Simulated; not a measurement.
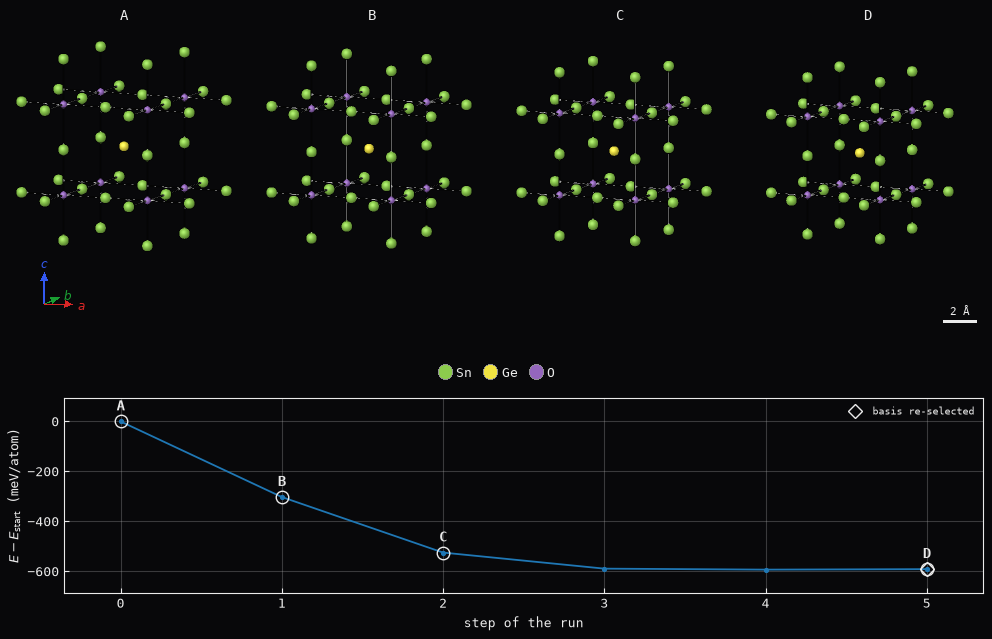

Frames of a relaxation of solid Sn3GeO (a generated structure, set up in Pm-3m) (coarse preliminary run), marked on the history of the run. Style: ball-and-stick. Shown: the cell of the calculation, slightly off an axis.

Theory: DFT PBE, scalar-relativistic, plane waves, PAW.

The input:
```yaml
crystal:
  lattice:
    - [5.62590106, 0.0, 0.0]
    - [0.0, 5.62590106, 0.0]
    - [0.0, 0.0, 5.62590106]
  atoms:
    - { symbol: Sn, position: [0.5, 0.0, 0.0] }
    - { symbol: Sn, position: [0.0, 0.5, 0.0] }
    - { symbol: Sn, position: [0.0, 0.0, 0.5] }
    - { symbol: Ge, position: [0.5, 0.5, 0.5] }
    - { symbol: O, position: [0.0, 0.0, 0.0] }
basis:
  ecutwfc: 420
kpoints:
  mp_grid: { grid: [4, 4, 4] }
hamiltonian:
  xc: pbe
scf:
  occupations: { method: gaussian, width: 0.1 }
  lower_state_search: "off"
output:
  forces: true
  stress: true
  eigenvalues: true
relax:
  adjacent_minimum: "off"
  f_tol: 0.04
  max_steps: 70
  cell: { stress_tol: 0.4 }
```

Command:
```bash
dft run input.yaml --threads 1 --pin off --max-ram 2560MiB --backend cpu --events-out ev --progress --plain --runs-dir out
```

What happens along the run?

After 4 accepted moves (5 points after the start) the energy has fallen by 591 meV per atom. All forces vanish by symmetry, so only the cell relaxes. The pressure goes from −9.97 to −0.28 GPa. The SCF was repeated once at an unchanged geometry on a basis and grid sized afresh for the cell, which shifted the energy by 1.9 meV per atom at most. No atom moves by more than 0.005 Å relative to the cell. Cell: a = b = c 5.626 → 4.865 Å (−13.5 %). Volume −35.3 %. Some distances before and after: Sn1–O5 2.813 → 2.432 Å. The space group stays Pm-3m (No. 221). Cost: 54 s on 1 thread of Intel(R) Xeon(R) Processor @ 2.50GHz (Skylake/Cascade Lake), on a shared host, peak memory 0.47 GiB. Energy changes below include the shifts from bases selected anew. From step 0 to 1: volume −13.9 %, energy −302 meV per atom. From step 1 to 2: volume −14.6 %, energy −222 meV per atom. From step 2 to 5: volume −12.0 %, energy −66.3 meV per atom.

```json
{"step": "0", "E − E(0), meV/atom": "0.00", "pressure, GPa": "-9.97", "volume, Å³/atom": "35.613", "note": ""}
{"step": "1", "E − E(0), meV/atom": "-302.44", "pressure, GPa": "-9.11", "volume, Å³/atom": "30.654", "note": ""}
{"step": "2", "E − E(0), meV/atom": "-524.71", "pressure, GPa": "-5.91", "volume, Å³/atom": "26.179", "note": ""}
{"step": "3", "E − E(0), meV/atom": "-588.97", "pressure, GPa": "1.92", "volume, Å³/atom": "22.161", "note": ""}
{"step": "4", "E − E(0), meV/atom": "-592.89", "pressure, GPa": "-0.17", "volume, Å³/atom": "23.027", "note": ""}
{"step": "5", "E − E(0), meV/atom": "-590.99", "pressure, GPa": "-0.28", "volume, Å³/atom": "23.027", "note": "same geometry, new basis"}
```
